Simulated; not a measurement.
# Calculations on C2H2OS

**1. Relaxation**

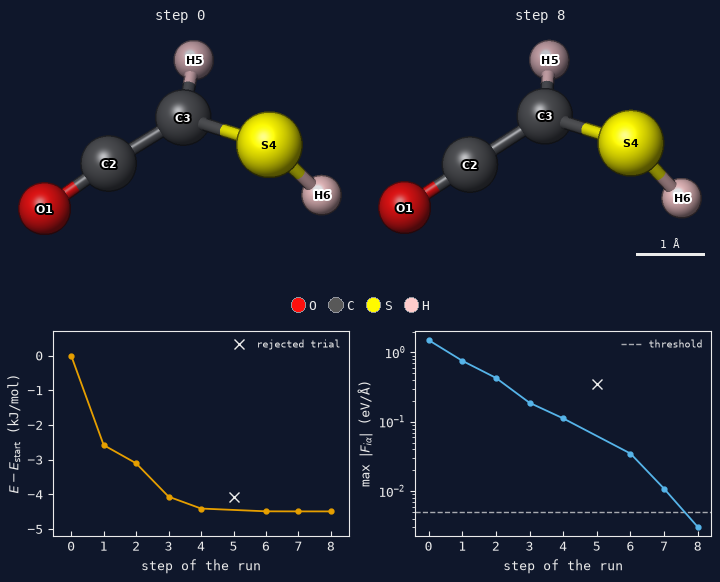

First and last geometry of a relaxation of C2H2OS, with the history of the run. A ball-and-stick model, seen at a tilt.

Method: RKS PBE0-D4/def2-TZVP.

The input:
```yaml
crystal:
  periodic: [false, false, false]
  atoms:
    - {symbol: O, position_ang: [-0.579710, -2.195470, 0.143740]}
    - {symbol: C, position_ang: [-0.033940, -1.174960, 0.089800]}
    - {symbol: C, position_ang: [0.500960, 0.003850, 0.035110]}
    - {symbol: S, position_ang: [-0.447090, 1.239660, -0.846360]}
    - {symbol: H, position_ang: [1.495150, 0.253170, 0.350130]}
    - {symbol: H, position_ang: [-0.935370, 1.873750, 0.227580]}
basis:
  gaussian: {orbitals: def2-TZVP}
hamiltonian: {xc: pbe0, dispersion: d4}
relax: {f_tol: 0.005, max_steps: 200}
```

What do the curves and the structures tell?

Answer. It converged. H5 moves most after the best rigid fit: 0.066 Å. By element the largest moves are H 0.066 Å, C 0.048 Å, S 0.035 Å, O 0.034 Å. Some distances before and after: C3–S4 1.790 → 1.754 Å, C2–C3 1.296 → 1.315 Å, C3–H5 1.072 → 1.081 Å, S4–H6 1.339 → 1.348 Å. Bond angles that change, for instance: C2–C3–H5 125.6° → 120.0°, S4–C3–H5 118.4° → 123.2°, O1–C2–C3 176.3° → 178.9°. After 7 accepted moves (8 points after the start) the energy has fallen by 4.49 kJ/mol. The largest force component goes from 1.5 to 0.003 eV/Å. The line search rejected the trial step at point 5 of the run, counted from 0. The run took roughly 50 core-seconds on a shared host.

**2. A change**

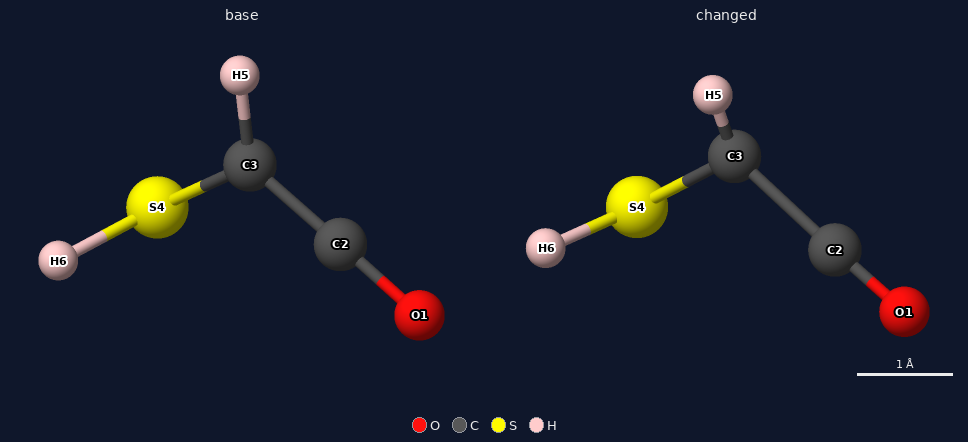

Left: C$_{2}$H$_{2}$OS. Right: the same structure after one change, at the same scale. A ball-and-stick model, seen at a tilt.

All numbers below come from an electronic-structure code, RKS PBE0-D4/def2-TZVPP.

What distinguishes the right structure from the left one?

All atoms are moved at random (σ = 0.12 Å) from the PBE0-D4/def2-TZVP minimum.

And its effect?

It costs 3.932 eV. The largest force is 29 eV/Å, on C2. The forces point partly back along the displacements (cosine −0.55). At other levels of theory the same distortion costs 4.139 eV (RKS PBE-D4/def2-TZVPP), 3.972 eV (RKS r2SCAN-D4/def2-TZVPP), 3.839 eV (RKS wB97M-V/def2-TZVPP), 3.942 eV (RHF-CCSD(T), frozen core/def2-TZVPP). Some distances before and after: C3–H5 1.081 → 0.841 Å, C2–C3 1.315 → 1.511 Å, O1–C2 1.153 → 1.014 Å, S4–H6 1.348 → 1.241 Å. Among the angles between lasting bonds that change: S4–C3–H5 123.2° → 120.5°.

**3. Distortion**

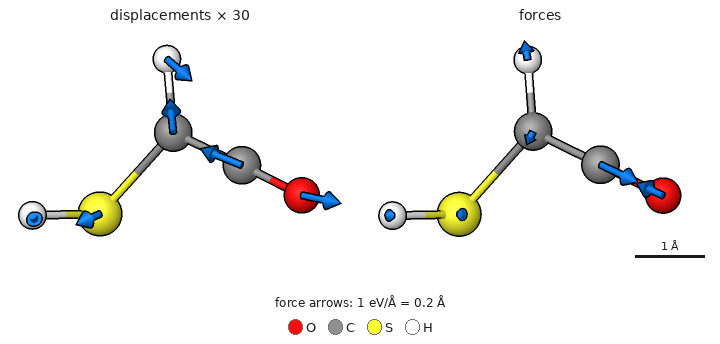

Left: C$_{2}$H$_{2}$OS, with blue arrows for the displacements applied to it. Right: the displaced structure with the computed forces. Style: ball-and-stick. Shown at a tilt.

Theory: RKS PBE-D4/def2-TZVPP.

Describe the distortion and the response.

All atoms are moved at random (σ = 0.02 Å) from the PBE0-D4/def2-TZVP minimum. It costs 0.078 eV. The largest force is 3.6 eV/Å, on a C atom. At other levels of theory the same distortion costs 0.106 eV (RKS r2SCAN-D4/def2-TZVPP), 0.131 eV (RKS PBE0-D4/def2-TZVPP), 0.123 eV (RKS wB97M-V/def2-TZVPP), 0.082 eV (RHF-CCSD(T), frozen core/def2-TZVPP). Among the bonded contacts that change: C–O 1.153 → 1.199 Å, C–H 1.081 → 1.050 Å, H–S 1.348 → 1.325 Å, C–S 1.754 → 1.766 Å. The forces point mostly back against the displacements (cosine −0.85).

**4. Distortion**

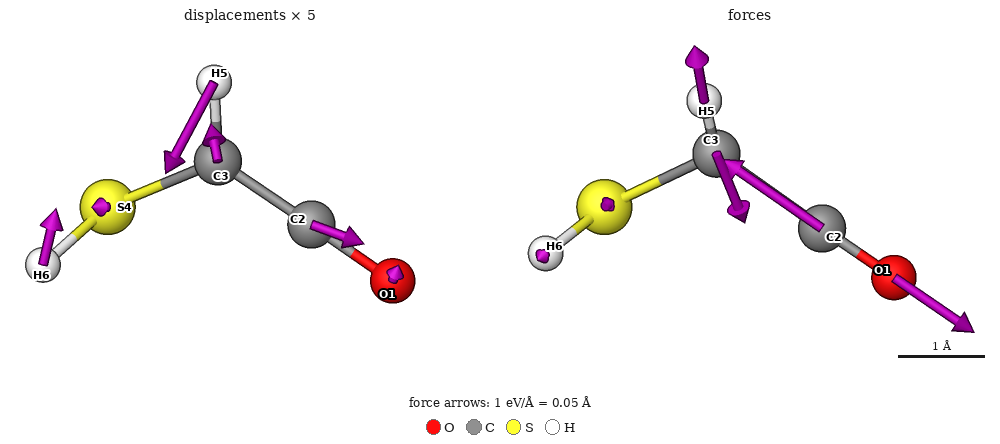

Left: C$_{2}$H$_{2}$OS, with purple arrows for the displacements applied to it. Right: the displaced structure with the computed forces. A ball-and-stick model, seen at a tilt.

These are results of an electronic-structure code, RKS PBE0-D4/def2-TZVPP, not measurements.

> Describe the distortion and the response.

All atoms are moved at random (σ = 0.12 Å) from the PBE0-D4/def2-TZVP minimum. Energy change: +379.3 kJ/mol. The largest force is 29 eV/Å, on C2. The forces point partly back along the displacements (cosine −0.55). At other levels of theory the same distortion costs 399.3 kJ/mol (RKS PBE-D4/def2-TZVPP), 383.2 kJ/mol (RKS r2SCAN-D4/def2-TZVPP), 370.4 kJ/mol (RKS wB97M-V/def2-TZVPP), 380.3 kJ/mol (RHF-CCSD(T), frozen core/def2-TZVPP). Near-neighbour distances before and after: C3–H5 1.081 → 0.841 Å, C2–C3 1.315 → 1.511 Å, O1–C2 1.153 → 1.014 Å, S4–H6 1.348 → 1.241 Å. Bond angles that change, for instance: S4–C3–H5 123.2° → 120.5°.
